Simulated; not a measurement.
# Ge2H5BrCl2: geometry relaxation (part 1 of 2)

- system: Ge2H5BrCl2
- method: RHF/def2-SVP

The input holds or restrains some coordinates. It belongs to a series of runs on one base structure; here: pulled along the bonds that form and break, towards end B. Figures and captions count atoms from 1; the log counts them from 0 in places.

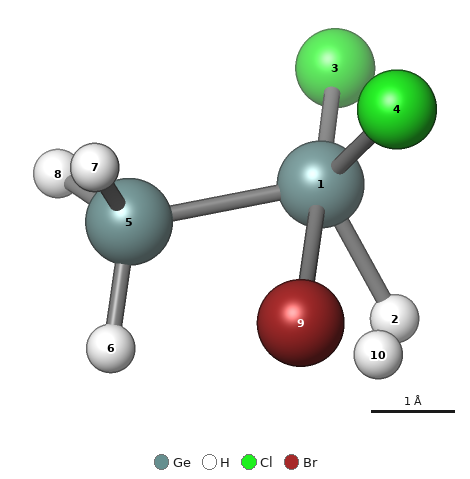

Figure 1. The starting structure (ball-and-stick view, seen at a tilt; atoms are numbered from 1 in the order of the input). Sticks mark near contacts.

Input
```yaml
crystal:
  periodic: [false, false, false]
  atoms:
    - { symbol: Ge, position_ang: [0.0, 0.0, 0.0] }
    - { symbol: H, position_ang: [0.0, 0.0, 1.9] }
    - { symbol: Cl, position_ang: [2.0935, 0.0, -0.7393] }
    - { symbol: Cl, position_ang: [-1.0456, 1.8115, -0.7393] }
    - { symbol: Ge, position_ang: [-1.1304, -1.9584, -0.7992] }
    - { symbol: H, position_ang: [-1.8281, -2.673, 0.3861] }
    - { symbol: H, position_ang: [-2.1918, -1.5497, -1.8522] }
    - { symbol: H, position_ang: [-0.1029, -2.92, -1.4487] }
    - { symbol: Br, position_ang: [-2.5623, 0.0, 0.8514] }
    - { symbol: H, position_ang: [-0.9607, 0.0, 1.9922] }
basis:
  gaussian: { orbitals: def2-SVP }
hamiltonian:
  xc: hf
relax:
  f_tol: 0.15
  max_steps: 25
  restrain:
    - { distance: [0, 8], at: 2.4, k: 30.0 }
    - { distance: [9, 1], at: 0.66, k: 30.0 }
    - { distance: [0, 1], at: 2.75, k: 30.0 }
    - { distance: [9, 8], at: 2.75, k: 30.0 }
output:
  orbitals: {}
```

Run on 4 threads of Arm Neoverse V2, 24 GiB of memory available, shared host.

Run as:
```bash
dft run input.yaml --threads 4 --pin off --max-ram 5120MiB --backend cpu --events-out ev --progress --plain --runs-dir out
```

Output
```
The last accepted step is kept in [file] (removed where the run ends without a failure and the disk answers)
Engine: dft, aarch64-unknown-linux-gnu
Functional definition: HF
  exchange = exact_x
  correlation = 0
1618 factors; integrals over basis functions are off by at most 5.9e-4 eV
mean field evaluation 1: about -207997.2757 eV, gradient 2.8e1 eV
mean field evaluation 2: about -207997.3286 eV, gradient 2.8e1 eV
mean field evaluation 4: about -208000.1753 eV, gradient 2.8e0 eV
mean field evaluation 8: about -208000.2204 eV, gradient 2.2e-3 eV
mean field -208000.22039521 eV, -7643.8671119107 hartree, gradient 1.6e-5 eV, S^2 0.000000; 0 other end points of the search recorded, 0 dependent functions left out
the calculation of the forces begins
reference -208000.22039521 eV, -7643.8671119107 hartree; 69, 69 occupied and 88, 88 virtual orbitals, 1618 factors
relax step   1: F+E_penalty+E_count = -208000.22039521 eV  Δ(F+E_penalty+E_count) = +0.000e0 eV  max|allowed force component| = 2.895e0 eV/Å  E_restraint = 22.79587939 eV  max|allowed force component, restraints' pulls added| = 2.874e1 eV/Å  Δτ_max = 0.0000 Å  (38 SCF iters, accepted)
  distance Ge 0 - Br 8 = 2.7000 Å
  distance H 9 - H 1 = 0.9651 Å
  distance Ge 0 - H 1 = 1.9000 Å
  distance H 9 - Br 8 = 1.9664 Å
these checks for a lower state are left out or cut short: starts, cluster_reference, orbital_swaps, neighbouring_geometries, increment
1618 factors; integrals over basis functions are off by at most 3.3e-4 eV
mean field evaluation 16: about -208000.6773 eV, gradient 3.8e-4 eV
mean field -208000.67730849 eV, -7643.8839031640 hartree, gradient 2.0e-5 eV, S^2 0.000000; 0 other end points of the search recorded, 0 dependent functions left out
[... from here on the field's lines of each further geometry are left out, up to the last ...]
relax step   2: F+E_penalty+E_count = -208000.67730849 eV  Δ(F+E_penalty+E_count) = -4.569e-1 eV  max|allowed force component| = 2.274e0 eV/Å  E_restraint = 8.62197487 eV  max|allowed force component, restraints' pulls added| = 1.533e1 eV/Å  Δτ_max = 0.1949 Å  (43 SCF iters, accepted)
relax step   3: F+E_penalty+E_count = -208000.95668854 eV  Δ(F+E_penalty+E_count) = -2.794e-1 eV  max|allowed force component| = 4.133e0 eV/Å  E_restraint = 1.73644105 eV  max|allowed force component, restraints' pulls added| = 6.362e0 eV/Å  Δτ_max = 0.1947 Å  (38 SCF iters, accepted)
relax step   4: F+E_penalty+E_count = -208001.82768259 eV  Δ(F+E_penalty+E_count) = -8.710e-1 eV  max|allowed force component| = 3.445e0 eV/Å  E_restraint = 0.15982390 eV  max|allowed force component, restraints' pulls added| = 2.952e0 eV/Å  Δτ_max = 0.1949 Å  (35 SCF iters, accepted)
relax step   5: F+E_penalty+E_count = -208002.61366625 eV  Δ(F+E_penalty+E_count) = -7.860e-1 eV  max|allowed force component| = 2.279e0 eV/Å  E_restraint = 0.06183317 eV  max|allowed force component, restraints' pulls added| = 9.411e-1 eV/Å  Δτ_max = 0.1946 Å  (35 SCF iters, accepted)
relax step   6: F+E_penalty+E_count = -208003.14948672 eV  Δ(F+E_penalty+E_count) = -5.358e-1 eV  max|allowed force component| = 8.862e-1 eV/Å  E_restraint = 0.08195299 eV  max|allowed force component, restraints' pulls added| = 1.273e0 eV/Å  Δτ_max = 0.1927 Å  (34 SCF iters, accepted)
relax step   7: F+E_penalty+E_count = -208003.52459439 eV  Δ(F+E_penalty+E_count) = -3.751e-1 eV  max|allowed force component| = 1.024e0 eV/Å  E_restraint = 0.07350683 eV  max|allowed force component, restraints' pulls added| = 1.018e0 eV/Å  Δτ_max = 0.1995 Å  (34 SCF iters, accepted)
relax step   8: F+E_penalty+E_count = -208003.81431478 eV  Δ(F+E_penalty+E_count) = -2.897e-1 eV  max|allowed force component| = 8.582e-1 eV/Å  E_restraint = 0.06873215 eV  max|allowed force component, restraints' pulls added| = 1.108e0 eV/Å  Δτ_max = 0.1949 Å  (34 SCF iters, accepted)
relax step   9: F+E_penalty+E_count = -208004.04646742 eV  Δ(F+E_penalty+E_count) = -2.322e-1 eV  max|allowed force component| = 8.078e-1 eV/Å  E_restraint = 0.06316186 eV  max|allowed force component, restraints' pulls added| = 1.000e0 eV/Å  Δτ_max = 0.1955 Å  (33 SCF iters, accepted)
relax step  10: F+E_penalty+E_count = -208004.17990763 eV  Δ(F+E_penalty+E_count) = -1.334e-1 eV  max|allowed force component| = 9.029e-1 eV/Å  E_restraint = 0.06174152 eV  max|allowed force component, restraints' pulls added| = 6.999e-1 eV/Å  Δτ_max = 0.2000 Å  (34 SCF iters, accepted)
relax step  11: F+E_penalty+E_count = -208004.30701718 eV  Δ(F+E_penalty+E_count) = -1.271e-1 eV  max|allowed force component| = 9.415e-1 eV/Å  E_restraint = 0.07816032 eV  max|allowed force component, restraints' pulls added| = 9.592e-1 eV/Å  Δτ_max = 0.1945 Å  (33 SCF iters, accepted)
relax step  12: F+E_penalty+E_count = -208004.40568154 eV  Δ(F+E_penalty+E_count) = -9.866e-2 eV  max|allowed force component| = 1.073e0 eV/Å  E_restraint = 0.06693479 eV  max|allowed force component, restraints' pulls added| = 5.068e-1 eV/Å  Δτ_max = 0.1994 Å  (33 SCF iters, accepted)
relax step  13: F+E_penalty+E_count = -208004.48147737 eV  Δ(F+E_penalty+E_count) = -7.580e-2 eV  max|allowed force component| = 1.139e0 eV/Å  E_restraint = 0.06155648 eV  max|allowed force component, restraints' pulls added| = 3.351e-1 eV/Å  Δτ_max = 0.1993 Å  (33 SCF iters, accepted)
relax step  14: F+E_penalty+E_count = -208004.53592710 eV  Δ(F+E_penalty+E_count) = -5.445e-2 eV  max|allowed force component| = 1.211e0 eV/Å  E_restraint = 0.05755372 eV  max|allowed force component, restraints' pulls added| = 2.282e-1 eV/Å  Δτ_max = 0.1998 Å  (33 SCF iters, accepted)
relax step  15: F+E_penalty+E_count = -208004.55678699 eV  Δ(F+E_penalty+E_count) = -2.086e-2 eV  max|allowed force component| = 9.677e-1 eV/Å  E_restraint = 0.07423362 eV  max|allowed force component, restraints' pulls added| = 6.624e-1 eV/Å  Δτ_max = 0.1901 Å  (33 SCF iters, accepted)
the calculation of the forces begins
reference -208004.55740353 eV, -7644.0264940268 hartree; 69, 69 occupied and 88, 88 virtual orbitals, 1618 factors
relax step  16: F+E_penalty+E_count = -208004.55740353 eV  Δ(F+E_penalty+E_count) = -6.165e-4 eV  max|allowed force component| = 1.357e0 eV/Å  E_restraint = 0.05024481 eV  max|allowed force component, restraints' pulls added| = 4.395e-2 eV/Å  Δτ_max = 0.0753 Å  (34 SCF iters, accepted)
  distance Ge 0 - Br 8 = 2.3747 Å
  distance H 9 - H 1 = 0.7094 Å
  distance Ge 0 - H 1 = 2.7636 Å
  distance H 9 - Br 8 = 2.7593 Å
1618 factors; integrals over basis functions are off by at most 4.3e-4 eV
mean field evaluation 128: about -208004.5574 eV, gradient 5.4e-4 eV
```

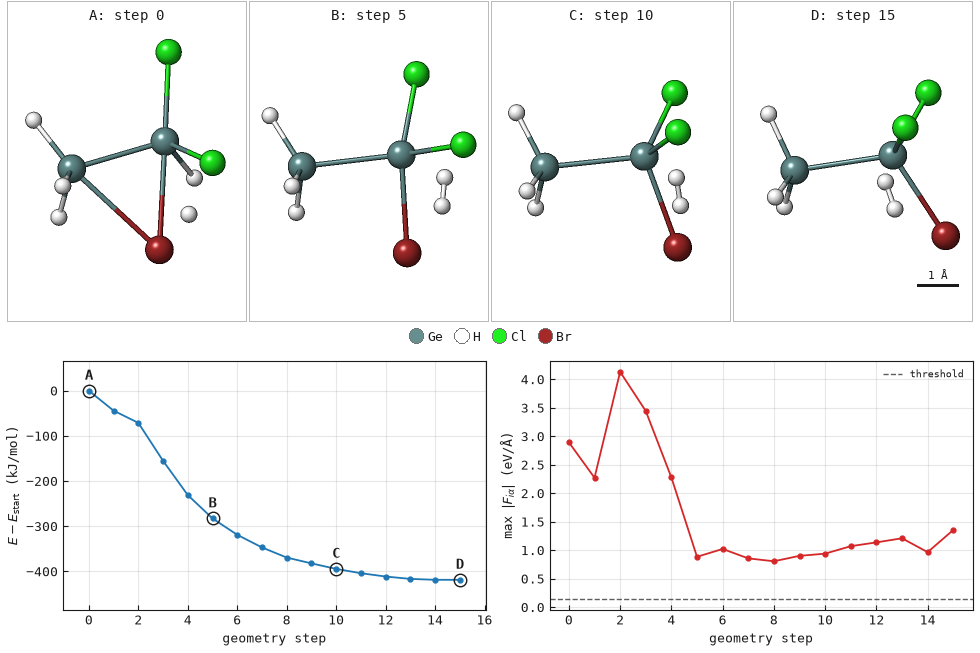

Figure 2. Frames of the restrained relaxation (ball-and-stick view, seen at a tilt) above the curves, on which the letters mark them (the first geometry is step 0 here and step 1 in the log).

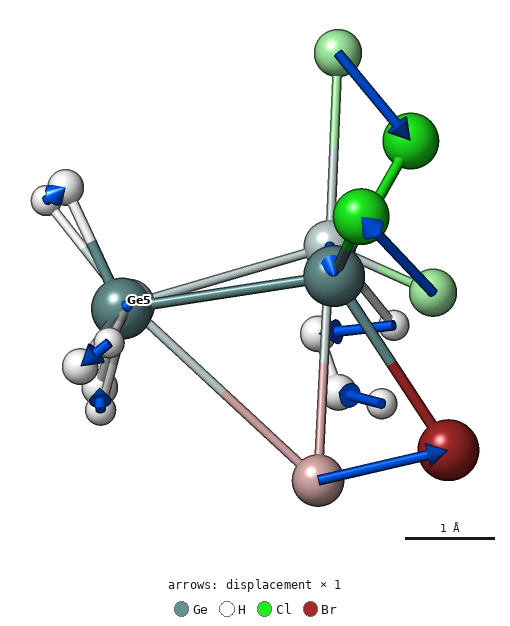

Figure 3. Start (faint) and end (solid) with the displacements as blue arrows, at true length (ball-and-stick view, seen at a tilt). The two geometries are laid on each other by the best rigid fit. Over 15 geometry steps the energy falls by 418.5 kJ/mol. The largest force component goes from 2.9 to 1.4 eV/Å. Br9 moves most after the best rigid fit: 1.52 Å. Largest moves by element: Br 1.52 Å, Cl 1.48 Å, H 1.00 Å, Ge 0.75 Å. Among the contacts that change: Ge5–Br9 2.934 → 4.041 Å, Ge1–H2 1.900 → 2.764 Å, Ge1–Br9 2.700 → 2.375 Å, H2–H10 0.965 → 0.709 Å. New bonds form: H2–H10 (0.97 → 0.71 Å). Among the angles that change: Cl3–Ge1–Br9 178.9° → 108.7°, Ge5–Ge1–Br9 70.0° → 113.6°, Cl4–Ge1–Br9 70.0° → 105.4°. (Atoms are counted from 1 in the order of the input.)

```
mean field -208004.55740353 eV, -7644.0264940268 hartree, gradient 1.8e-5 eV, S^2 0.000000; 1 other end points of the search recorded, 0 dependent functions left out
the calculation of the forces begins
reference -208004.55740353 eV, -7644.0264940268 hartree; 69, 69 occupied and 88, 88 virtual orbitals, 1618 factors
Total energy: -208004.55740353 eV, -7644.0264940268 hartree
Atom 0 at    -0.627937     0.324364    -0.345667 Å, force    -0.555330     0.540029     0.191040 eV/Å
Atom 1 at    -0.041992    -0.952416     2.034298 Å, force     1.357221    -0.612669    -0.327960 eV/Å
Atom 2 at     1.391116     0.736100     0.284547 Å, force    -0.022416    -0.000988    -0.016789 eV/Å
Atom 3 at    -0.894814     1.460814    -2.166388 Å, force     0.008808     0.004003     0.003105 eV/Å
Atom 4 at    -1.124741    -2.023014    -0.866235 Å, force     0.010336    -0.035431     0.009455 eV/Å
Atom 5 at    -1.413026    -2.798317     0.414680 Å, force     0.000088    -0.002367     0.000787 eV/Å
Atom 6 at    -2.342458    -1.988894    -1.786118 Å, force    -0.019184    -0.001115    -0.001607 eV/Å
Atom 7 at     0.097634    -2.583259    -1.592187 Å, force     0.007549     0.000597    -0.008560 eV/Å
Atom 8 at    -2.127075     1.286441     1.224811 Å, force     0.357560    -0.123654    -0.626129 eV/Å
Atom 9 at    -0.645008    -0.751419     2.349259 Å, force    -1.144632     0.231596     0.776657 eV/Å
Dipole moment:    -0.082059    -0.708094    -0.065482 e Å
```

Timing: the run behind this (10 atoms in its input) needed 53 s on 4 threads of Arm Neoverse V2. The machine was shared, so the time is rough. The program was a development build.
